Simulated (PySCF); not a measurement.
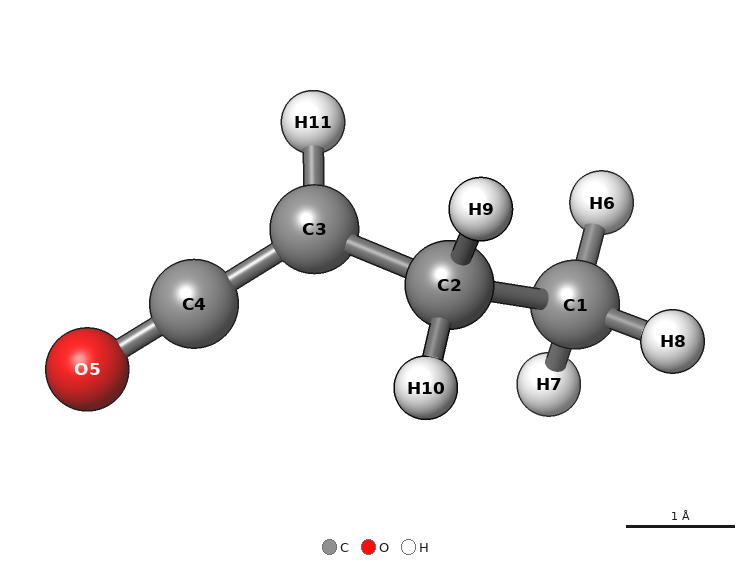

The view is orthographic, and the bar gives the scale. The computed structure is the end point of a PBE0-D3(BJ)/def2-SVP optimisation. No frequency run is at hand to confirm it as a minimum.

Write Cartesian coordinates in Å in the frame of the picture: x to the right, y up, z towards the viewer, origin at the mean of the atomic positions.

```xyz
11
C4H6O
C    1.40  -0.18  -0.35
C    0.24   0.00   0.61
C   -1.01   0.52  -0.05
C   -2.13  -0.17  -0.16
O   -3.12  -0.78  -0.24
H    1.65   0.77  -0.86
H    1.16  -0.92  -1.13
H    2.30  -0.52   0.17
H    0.53   0.71   1.41
H    0.02  -0.95   1.12
H   -1.03   1.51  -0.52
```

Run time: the PBE0-D3(BJ)/def2-SVP geometry optimisation behind this (11 atoms in its input) took 11 s on one thread (processor not recorded).
